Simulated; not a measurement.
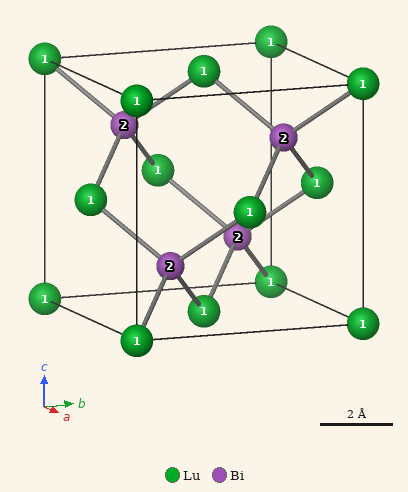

Fig. 1: The starting structure (ball-and-stick view of the cell 4 times as large as that of the calculation, set on its symmetry axes, seen slightly off an axis; atoms are numbered from 1 in the order of the input).

Run report: LuBi, geometry relaxation

LuBi (2 atoms in the cell), computed with DFT, r2SCAN+rVV10, plane waves, PAW, no spin polarisation.

The structure was built on a prototype by a generator. The geometry comes from this level: PBEsol. Figures and captions count atoms from 1; the log counts them from 0 in places.

## Input file
```yaml
crystal:
  lattice:
    - [0.0, 3.4365696573, 3.4365696573]
    - [3.4365696573, 0.0, 3.4365696573]
    - [3.4365696573, 3.4365696573, 0.0]
  atoms:
    - { symbol: Lu, position: [0.0, 0.0, 0.0] }
    - { symbol: Bi, position: [0.25, 0.25, 0.25] }
kpoints:
  mp_grid: { grid: [6, 6, 6] }
hamiltonian:
  xc: r2scan
  dispersion: rvv10
scf:
  occupations: { method: fermi_dirac, width: 0.03 }
relax:
  f_tol: 0.01
  cell: {}
  max_steps: 120
```

Run as:
```bash
dft run input.yaml --threads 2 --pin off --max-ram 2211MiB --backend cpu --events-out ev --progress --plain --runs-dir out
```

## Log
```
Engine: dft, x86_64-unknown-linux-gnu
Pseudopotentials: kind: paw
Pseudopotential: Lu, paw, valence charge 25, recommended cutoff 500 eV (meta_gga), Lu.paw
Pseudopotential: Bi, paw, valence charge 15, recommended cutoff 500 eV (meta_gga), Bi.paw
Functional definition: r2SCAN+rVV10
  parameter k0 = 0.174
  parameter k1 = 0.065
  parameter a1 = 4.9479
  exchange = r2scan_x(k0 = k0, k1 = k1, a1 = a1)
  correlation = r2scan_c + rvv10(11.95, 0.0093)
Crystal: 2 atoms, lattice volume = 81.172 Å³
Basis set: ecut = 500 eV, 2085 PW (Γ), exchange–correlation on 160×160×160 points (64 copies of the dense FFT grid, shifted against one another)
Bands: 24, of which v1, the nominal top of the filled ones, is band 20 counted from 1 (19 counted from 0)
Symmetry: 24 space group operations
Space group: F-43m (ITA 216), of the structure as read, at distance tolerance 4.3e-5 Å
k-points: 16 of 216 (time reversal used)
Non-local potential: Lu, projectors of the file, l = 0: 3, l = 1: 2, l = 2: 2, l = 3: 3
Non-local potential: Bi, projectors of the file, l = 0: 2, l = 1: 2, l = 2: 2, l = 3: 2
PAW form: soft (Blöchl's): semilocal exchange-correlation on the pseudo side does not see the compensation charge
rVV10 density: all electrons in the spheres
PAW frozen core: Lu, regenerated for the run's functional (the file was generated under x = pbe(κ = 0.804, μ = 0.2195149727645171), c = pbe(β = 0.06672455060314922))
PAW frozen core: Bi, regenerated for the run's functional (the file was generated under x = pbe(κ = 0.804, μ = 0.2195149727645171), c = pbe(β = 0.06672455060314922))
PAW one-centre angular grid: Lu, 974 points (default); XC on 160 Gauss nodes
PAW one-centre angular grid: Bi, 590 points (default); XC on 160 Gauss nodes
Initial density: superposition of atomic densities (neutral atoms: chi_scale 0, normalization atom), corrected by the library's trained network
Initial wavefunctions: pseudopotential atomic-orbital guess
Functional: x = r2scan, c = r2scan + rvv10(b = 11.95, C = 0.0093); τ floored in thin density (d = 2e-4 eV/Å³)
SCF iter   1: F=—  HF=-27149.439525 eV  |F-HF|=—  |Δ(HF+E_count)|=         —  Δρ=5.77e-3  dr2=2.38e-2  dr2_τ=1.29e-2  ethr=1.77e-3  ⟨swp⟩=6.0  Hψ=1697  notcnv=0
preconditioner: auto → none  [insulator: Δε(μ)=1.788 eV  Ē_g=16.158 eV  σ=0.030 eV  W_gap=1.00  n_scr=14 (ndim 8)  ℏωp=25.4 eV  f_vac=0.156  D(μ)=0.00/eV (n_scr^D=0)  ε∞_Penn≈3.5]
SCF iter   2: F=—  HF=-27149.439622 eV  |F-HF|=—  |Δ(HF+E_count)|=   9.74e-5  Δρ=4.21e-3  dr2=1.02e-2  dr2_τ=2.20e-3  ethr=5.94e-5  ⟨swp⟩=3.1  Hψ=953  notcnv=0
SCF iter   3: F=—  HF=-27149.433412 eV  |F-HF|=—  |Δ(HF+E_count)|=   6.21e-3  Δρ=1.83e-3  dr2=1.36e-3  dr2_τ=2.55e-4  ethr=2.55e-5  ⟨swp⟩=2.8  Hψ=790  notcnv=0
SCF iter   4: F=—  HF=-27149.433754 eV  |F-HF|=—  |Δ(HF+E_count)|=   3.42e-4  Δρ=7.50e-4  dr2=2.04e-4  dr2_τ=2.06e-5  ethr=3.41e-6  ⟨swp⟩=2.0  Hψ=823  notcnv=0
SCF iter   5: F=—  HF=-27149.433861 eV  |F-HF|=—  |Δ(HF+E_count)|=   1.06e-4  Δρ=1.44e-4  dr2=5.68e-6  dr2_τ=8.78e-7  ethr=5.10e-7  ⟨swp⟩=2.0  Hψ=560  notcnv=0
SCF iter   6: F=—  HF=-27149.433863 eV  |F-HF|=—  |Δ(HF+E_count)|=   2.38e-6  Δρ=1.68e-5  dr2=1.10e-7  dr2_τ=1.26e-8  ethr=1.42e-8  ⟨swp⟩=2.0  Hψ=560  notcnv=0
SCF iter   7: F=-27149.433863 eV  HF=-27149.433863 eV  |F-HF|=1.10e-8  |Δ(HF+E_count)|=   1.23e-7  Δρ=4.45e-6  dr2=1.24e-8  dr2_τ=9.42e-10  ethr=2.50e-10  ⟨swp⟩=5.2  Hψ=1727  notcnv=0
SCF 1 converged in 7 iterations: F = -27149.433863 eV  dr2 = 1.24e-8
  greatest PAW one-centre occupation: 0.996 electrons in one spin orbital (limit 2), on the Lu atom at site 0 (counted from 0), in its partial waves of l = 0
relax step   1: F+E_penalty+E_count = -27149.43386311 eV  Δ(F+E_penalty+E_count) = +0.000e0 eV  max|allowed force component| = 2.174e-16 eV/Å  Δτ_max = 0.0000 Å  P = +0.246 GPa  Ω = 81.172 Å³  (7 SCF iters, dr2 threshold 1.00e-7 eV, accepted)
Crystal: 2 atoms, lattice volume = 81.927 Å³
rVV10 density: all electrons in the spheres
Initial density: handed on by an earlier stage of this run
Initial wavefunctions: those handed on with the density
iter 1 solved again at ethr=8.66e-7 eV; its pass at ethr=3.10e-3 eV (dr2=3.47e-4 eV) is discarded
SCF iter   1: F=—  HF=-27149.431644 eV  |F-HF|=—  |Δ(HF+E_count)|=         —  Δρ=4.17e-4  dr2=3.16e-4  dr2_τ=1.83e-3  ethr=8.66e-7  ⟨swp⟩=2.9  Hψ=2210  notcnv=0
preconditioner: auto → none  [insulator: Δε(μ)=1.759 eV  Ē_g=13.102 eV  σ=0.030 eV  W_gap=1.00  n_scr=14 (ndim 8)  ℏωp=23.2 eV  f_vac=0.157  D(μ)=0.00/eV (n_scr^D=0)  ε∞_Penn≈4.1]
SCF iter   2: F=—  HF=-27149.434015 eV  |F-HF|=—  |Δ(HF+E_count)|=   2.37e-3  Δρ=2.14e-4  dr2=3.18e-5  dr2_τ=4.05e-6  ethr=7.90e-7  ⟨swp⟩=2.0  Hψ=768  notcnv=0
SCF iter   3: F=—  HF=-27149.434009 eV  |F-HF|=—  |Δ(HF+E_count)|=   5.82e-6  Δρ=9.83e-5  dr2=6.56e-6  dr2_τ=7.15e-7  ethr=7.95e-8  ⟨swp⟩=2.0  Hψ=704  notcnv=0
SCF iter   4: F=—  HF=-27149.434010 eV  |F-HF|=—  |Δ(HF+E_count)|=   1.41e-6  Δρ=5.40e-5  dr2=1.34e-6  dr2_τ=2.09e-7  ethr=1.64e-8  ⟨swp⟩=2.0  Hψ=704  notcnv=0
SCF iter   5: F=—  HF=-27149.434011 eV  |F-HF|=—  |Δ(HF+E_count)|=   1.16e-6  Δρ=1.72e-5  dr2=1.83e-7  dr2_τ=1.19e-8  ethr=3.36e-9  ⟨swp⟩=2.0  Hψ=560  notcnv=0
SCF iter   6: F=-27149.434011 eV  HF=-27149.434011 eV  |F-HF|=4.21e-9  |Δ(HF+E_count)|=   1.28e-7  Δρ=3.44e-6  dr2=5.39e-9  dr2_τ=6.67e-10  ethr=3.79e-10  ⟨swp⟩=5.0  Hψ=1485  notcnv=0
SCF 2 converged in 6 iterations: F = -27149.434011 eV  dr2 = 5.39e-9
relax step   2: F+E_penalty+E_count = -27149.43401145 eV  Δ(F+E_penalty+E_count) = -1.483e-4 eV  max|allowed force component| = 1.688e-16 eV/Å  Δτ_max = 0.0000 Å  P = -0.126 GPa  Ω = 81.927 Å³  energy of the carried Pulay correction = -1.295e-4 eV  (6 SCF iters, dr2 threshold 1.52e-7 eV, accepted)
Crystal: 2 atoms, lattice volume = 81.670 Å³
rVV10 density: all electrons in the spheres
iter 1 solved again at ethr=9.62e-8 eV; its pass at ethr=3.10e-3 eV (dr2=3.85e-5 eV) is discarded
SCF iter   1: F=—  HF=-27149.433884 eV  |F-HF|=—  |Δ(HF+E_count)|=         —  Δρ=1.40e-4  dr2=3.63e-5  dr2_τ=2.09e-4  ethr=9.62e-8  ⟨swp⟩=2.9  Hψ=2170  notcnv=0
preconditioner: auto → none  [insulator: Δε(μ)=1.751 eV  Ē_g=13.103 eV  σ=0.030 eV  W_gap=1.00  n_scr=14 (ndim 8)  ℏωp=23.2 eV  f_vac=0.154  D(μ)=0.00/eV (n_scr^D=0)  ε∞_Penn≈4.1]
SCF iter   2: F=—  HF=-27149.434157 eV  |F-HF|=—  |Δ(HF+E_count)|=   2.73e-4  Δρ=7.24e-5  dr2=3.75e-6  dr2_τ=4.81e-7  ethr=9.08e-8  ⟨swp⟩=2.0  Hψ=704  notcnv=0
SCF iter   3: F=—  HF=-27149.434157 eV  |F-HF|=—  |Δ(HF+E_count)|=   3.94e-7  Δρ=3.30e-5  dr2=7.44e-7  dr2_τ=8.19e-8  ethr=9.38e-9  ⟨swp⟩=2.0  Hψ=704  notcnv=0
SCF iter   4: F=—  HF=-27149.434157 eV  |F-HF|=—  |Δ(HF+E_count)|=   1.57e-7  Δρ=1.83e-5  dr2=1.53e-7  dr2_τ=2.38e-8  ethr=1.86e-9  ⟨swp⟩=2.0  Hψ=704  notcnv=0
SCF iter   5: F=-27149.434157 eV  HF=-27149.434157 eV  |F-HF|=1.01e-8  |Δ(HF+E_count)|=   1.30e-7  Δρ=5.80e-6  dr2=2.07e-8  dr2_τ=1.33e-9  ethr=9.90e-11  ⟨swp⟩=5.0  Hψ=1693  notcnv=0
SCF 3 converged in 5 iterations: F = -27149.434157 eV  dr2 = 2.07e-8
relax step   3: F+E_penalty+E_count = -27149.43415736 eV  Δ(F+E_penalty+E_count) = -1.459e-4 eV  max|allowed force component| = 1.874e-16 eV/Å  Δτ_max = 0.0000 Å  P = -0.001 GPa  Ω = 81.670 Å³  energy of the carried Pulay correction = -8.560e-5 eV  (5 SCF iters, dr2 threshold 3.96e-8 eV, accepted)
rVV10 density: all electrons in the spheres
Initial wavefunctions: pseudopotential atomic-orbital guess (no wavefunctions were taken with the density)
iter 1 solved again at ethr=1.52e-7 eV; its pass at ethr=3.10e-3 eV (dr2=6.09e-5 eV) is discarded
SCF iter   1: F=—  HF=-27149.434253 eV  |F-HF|=—  |Δ(HF+E_count)|=         —  Δρ=1.88e-5  dr2=3.18e-8  dr2_τ=7.50e-8  ethr=1.52e-7  ⟨swp⟩=3.7  Hψ=2823  notcnv=0
eigensolver tolerance schedule: the retry pair's looser diagonalisation over-reported the residual by 1915.68 of it (diagonalisation noise at 0.10 of the residual, at the tolerance the schedule requests for it); recorded, not acted on — ethr = c·dr2/N_el stays at c = 1.0e-1
preconditioner: auto → none  [insulator: Δε(μ)=1.753 eV  Ē_g=13.104 eV  σ=0.030 eV  W_gap=1.00  n_scr=14 (ndim 8)  ℏωp=23.2 eV  f_vac=0.155  D(μ)=0.00/eV (n_scr^D=0)  ε∞_Penn≈4.1]
SCF iter   2: F=—  HF=-27149.434250 eV  |F-HF|=—  |Δ(HF+E_count)|=   3.24e-6  Δρ=8.98e-6  dr2=7.07e-9  dr2_τ=2.30e-8  ethr=7.95e-11  ⟨swp⟩=3.2  Hψ=926  notcnv=0
SCF iter   3: F=—  HF=-27149.434250 eV  |F-HF|=—  |Δ(HF+E_count)|=   2.35e-7  Δρ=1.75e-6  dr2=7.40e-10  dr2_τ=4.37e-10  ethr=1.77e-11  ⟨swp⟩=2.0  Hψ=704  notcnv=0
SCF iter   4: F=—  HF=-27149.434250 eV  |F-HF|=—  |Δ(HF+E_count)|=   1.92e-9  Δρ=4.66e-7  dr2=1.57e-10  dr2_τ=5.44e-11  ethr=1.85e-12  ⟨swp⟩=2.0  Hψ=704  notcnv=0
SCF iter   5: F=-27149.434250 eV  HF=-27149.434250 eV  |F-HF|=1.46e-11  |Δ(HF+E_count)|=  5.82e-11  Δρ=1.54e-7  dr2=6.70e-12  dr2_τ=1.09e-12  ethr=1.00e-12  ⟨swp⟩=5.8  Hψ=2415  notcnv=0
SCF 4 converged in 5 iterations: F = -27149.434250 eV  dr2 = 6.70e-12
relax step   4: F+E_penalty+E_count = -27149.43424979 eV  Δ(F+E_penalty+E_count) = -9.242e-5 eV  max|allowed force component| = 2.128e-16 eV/Å  Δτ_max = 0.0000 Å  P = -0.000 GPa  Ω = 81.670 Å³  stress off target by 2.08e-4 GPa  SCF on the basis re-selected at this cell (its energy is not comparable with the rows above)  (5 SCF iters)
```

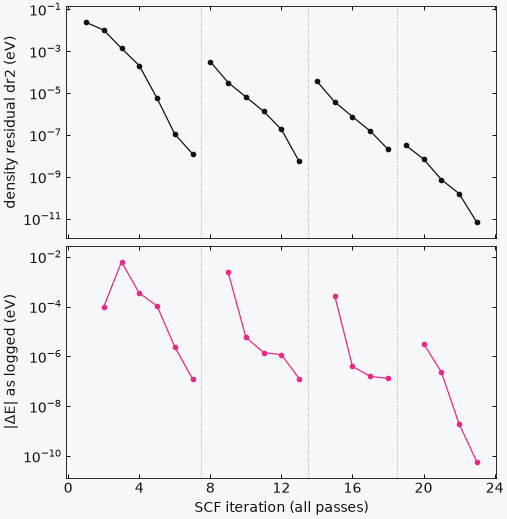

Fig. 2: Convergence of the self-consistent field: density residual dr2 and size of the energy change against the SCF iteration. The dotted lines part the SCF passes of the relaxation: geometry steps, rejected trials and re-solves on a re-selected basis. The passes take 7, 6, 5 and 5 iterations.

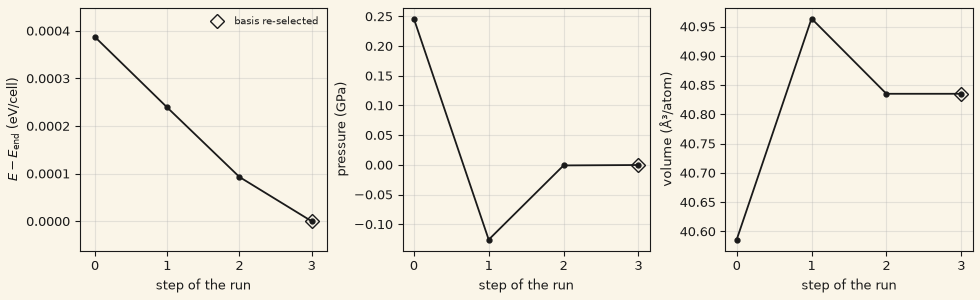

Fig. 3: Progress of the relaxation, step by step (the first geometry is step 0 here and step 1 in the log). The energy falls by 0.3 meV per cell of the calculation in 2 geometry steps. All forces vanish by symmetry, so only the cell relaxes. Pressure: 0.25 GPa at the start and 0.00 GPa at the end. The atoms keep their places relative to the cell (all moves are under 0.005 Å). The volume changes by +0.6 %, with a = b = c 6.873 → 6.887 Å (+0.2 %). Among the contacts that change: Lu1–Bi2 2.976 → 2.982 Å. The space group stays F-43m (No. 216). A last SCF at the same geometry on a re-selected plane-wave basis shifts the energy by −0.1 meV per cell of the calculation. (Atoms are counted from 1 in the order of the input.)

```
basis re-selected at this cell: Δ(F+E_penalty+E_count) = -9.242e-5 eV, ΔP = +0.001 GPa vs the last step (what re-selecting the basis moved, of the pressure what is left beyond the Pulay correction that the steps carried, after the strain that the cell walked since its last selection, with what the two solves' SCF thresholds leave and, on support functions, any second-order correction that the steps lacked; it is no measure of the basis error at this ecutwfc). This SCF's stress stands 2.08e-4 GPa from its target on what of the cell is left free (relax.cell.stress_tol is 5.00e-2 GPa) and its largest allowed force component is 2.13e-16 eV/Å (relax.f_tol is 1.00e-2 eV/Å): within both
SCF converged after 5 iterations
Free energy (F): -27149.434250 eV
Harris-Foulkes:  -27149.434250 eV  (|F-HF|=1.46e-11)
Internal energy: -27149.434250 eV  (E = F + TS)
E sigma→0 (E₀):  -27149.434250 eV
Fermi energy:    7.890900 eV
--- Per-component energies (eV) ---
  E_band       = -303.491295
  E_kinetic    = 719.641655
  E_local      = -9952.505832  (includes V_loc(G=0)·N_el)
  E_nonlocal   = 1128.761816
  E_hartree    = 4076.002511
  E_xc         = -346.964589
  E_vxc        = -444.648370  (∫ρ·V_xc dr)
  E_paw        = -18073.122086  (= ΣΔE_a)
  E_vpaw       = 66.600529  (= ΣTr[D̂ρ^β])
  E_aug_tail   = -0.000137  (compensation charges beyond the density's cutoff)
  E_vtau       = 26.654127  (kinetic-family band-sum trace: ∫τ·v_τ [+ j·A + Jᵃ·Aᵃ] dr)
  E_ewald      = -4702.800658
  E_core_change = 1.553070  (= ΣΔE_core)
  E_smearing   = -0.000000  (= −TS)
  E_closure    = 0.000000  (closes the sum)
  Σ components = -27149.434250   (vs F -27149.434250, Δ=0.00e0)
--- Forces (eV/Å), atoms counted from 1 ---
  atom   1  Lu     0.00000000    -0.00000000    -0.00000000
  atom   2  Bi     0.00000000     0.00000000     0.00000000
  max |Σ_I F_I| component: 1.30e-16 eV/Å
--- Stress (GPa, compression-positive) ---
       -0.000208      -0.000000      -0.000000
        0.000000      -0.000208       0.000000
       -0.000000       0.000000      -0.000208
  P = ⅓ Tr σ = -0.0002 GPa (-0.002 kbar)
--- Relaxed structure (3 steps of the walk, 3 accepted, 1 SCFs on fresh bases) ---
  F+E_penalty+E_count = -27149.43424979 eV   max|allowed force component| = 2.128e-16 eV/Å   (the final SCF, on the basis selected at the relaxed cell)
  cell:  # Å, volume = 81.6702 Å³
    - [1.9871950928292805e-33, 3.4435876687871225, 3.4435876687871225]
    - [3.4435876687871225, 1.0241697786120134e-32, 3.4435876687871225]
    - [3.4435876687871225, 3.4435876687871225, 1.1107911031712387e-32]
  atoms:
    - { symbol: Lu, position: [-1.849393275930638e-33, 1.606543653838736e-33, 2.4284962209190194e-33] }
    - { symbol: Bi, position: [0.24999999999999997, 0.24999999999999997, 0.24999999999999997] }
```

## Trajectory as extended XYZ (Å, eV, eV/Å), 4 frames, from step=1 to step=4
```
2
Lattice="0.0000 3.4366 3.4366 3.4366 0.0000 3.4366 3.4366 3.4366 0.0000" Properties=species:S:1:pos:R:3:forces:R:3 step=1 energy=-27149.43386 pressure_GPa=0.25
Lu    0.0000    0.0000    0.0000    0.0000   0.0000   0.0000
Bi    1.7183    1.7183    1.7183    0.0000   0.0000   0.0000
2
Lattice="0.0000 3.4472 3.4472 3.4472 0.0000 3.4472 3.4472 3.4472 0.0000" Properties=species:S:1:pos:R:3:forces:R:3 step=2 energy=-27149.43401 pressure_GPa=-0.13
Lu    0.0000    0.0000    0.0000    0.0000   0.0000   0.0000
Bi    1.7236    1.7236    1.7236    0.0000   0.0000   0.0000
2
Lattice="0.0000 3.4436 3.4436 3.4436 0.0000 3.4436 3.4436 3.4436 0.0000" Properties=species:S:1:pos:R:3:forces:R:3 step=3 energy=-27149.43416 pressure_GPa=-0.00
Lu    0.0000    0.0000    0.0000    0.0000   0.0000   0.0000
Bi    1.7218    1.7218    1.7218    0.0000   0.0000   0.0000
2
Lattice="0.0000 3.4436 3.4436 3.4436 0.0000 3.4436 3.4436 3.4436 0.0000" Properties=species:S:1:pos:R:3:forces:R:3 step=4 energy=-27149.43425 pressure_GPa=-0.00
Lu    0.0000    0.0000    0.0000    0.0000   0.0000   0.0000
Bi    1.7218    1.7218    1.7218    0.0000   0.0000   0.0000
```

## Results in brief

| quantity | value |
| --- | --- |
| outcome | converged |
| space group (tolerance 0.01 Å) | F-43m (216) |
| electrons treated | 40 |
| free energy | −27149.4342 eV |
| Fermi energy | 7.891 eV |
| pressure | 0.00 GPa |
| final volume | 81.67 Å³ |
| largest force (length of the vector) at the end | under 0.001 eV/Å |
| final cell | a = 4.870 Å, b = 4.870 Å, c = 4.870 Å, α = 60.00°, β = 60.00°, γ = 60.00° |
| hardware | 2 threads of Intel Xeon (Sapphire Rapids), 32 GiB of memory available, shared host |
| wall time | 18 s (CPU time 35 s) |
| peak memory | 0.7 GiB |

## Notes

Spin–orbit coupling is left out, which matters for Bi.
